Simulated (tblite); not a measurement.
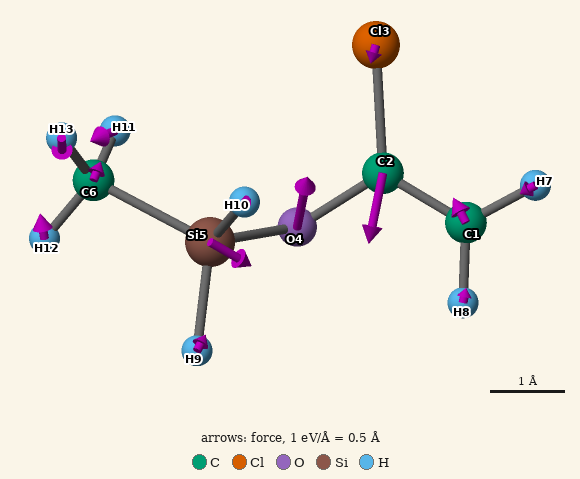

Starting geometry of C₃H₇ClOSi with the computed forces as purple arrows. The picture is a ball-and-stick view, seen at a tilt.

Theory: tblite 0.8.0, GFN2-xTB geometry optimisation, gas phase. 

### What follows when this structure is relaxed?

It isn't relaxed: the largest force vector, on O4, is 2.36 eV/Å. The final displacements have little in common with the starting forces (cosine between the two patterns 0.25). The atom that moves furthest after the best rigid fit is H12 (1.22 Å). By element the largest moves are H 1.22 Å, O 1.17 Å, Cl 0.77 Å, C 0.51 Å, Si 0.49 Å. Some distances before and after: Cl3–Si5 3.645 → 3.208 Å, O4–Si5 1.758 → 1.652 Å, C2–O4 1.394 → 1.317 Å, Si5–H9 1.490 → 1.456 Å. Bond angles that change, for instance: C2–O4–Si5 118.6° → 132.7°, O4–Si5–H9 106.2° → 96.7°, H9–Si5–H10 107.5° → 113.8°. Among other motions, groups turn about C2–O4 by about 85°, O4–Si5 by about 55°, Si5–C6 by about 50°. Over 114 geometry steps the energy falls by 13.5 kcal/mol.

Time and hardware: the GFN2-xTB geometry optimisation behind this (13 atoms in its input) needed 2.5 s of wall time on one thread of Intel Xeon at 2.5 GHz, with a peak memory of 0.18 GiB. The host was shared with other jobs, which can slow a run.
